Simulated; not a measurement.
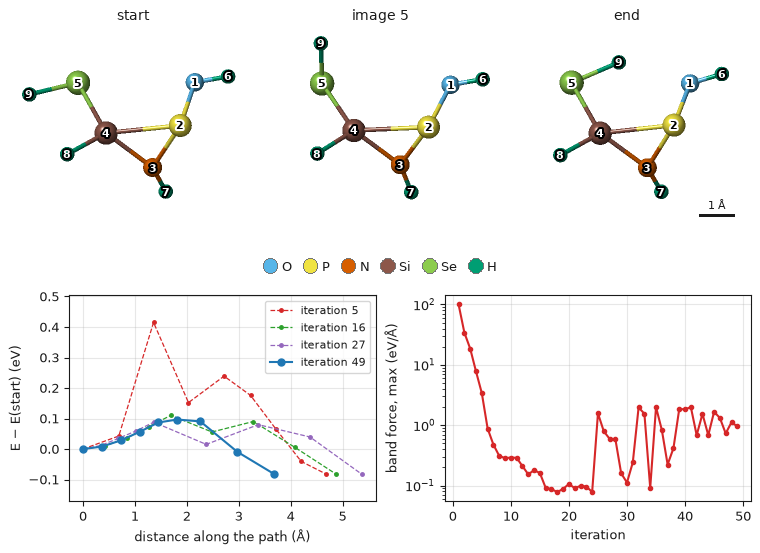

NEB run on SiPNH4SeO. Images are numbered from 0 (start) to 8 (end). The plot follows the band through its iterations. A ball-and-stick model, seen at a tilt.

The calculation used RKS PBE-D4/def2-mTZVP. Set-up: 7 movable images; climbing image; force threshold 0.05 eV/Å; iteration limit 49; starting path through a guess of the saddle point.

Question: How did the profile develop, and is the result final?

Answer: The result isn't final. The band hadn't converged when the run stopped after 49 iterations. The largest component of the band force went from 100 to 0.96 eV/Å. The barrier read from it is provisional, though the highest image hardly moved in the last two iterations. The first iteration put the highest image at 24.701 eV. The highest point, image 5, lies 0.097 eV above the start and 0.179 eV above the end; the end is at −0.082 eV relative to the start.

Cost: 15 min on 2 threads of Arm Neoverse V2, on a shared host, peak memory 0.19 GiB.
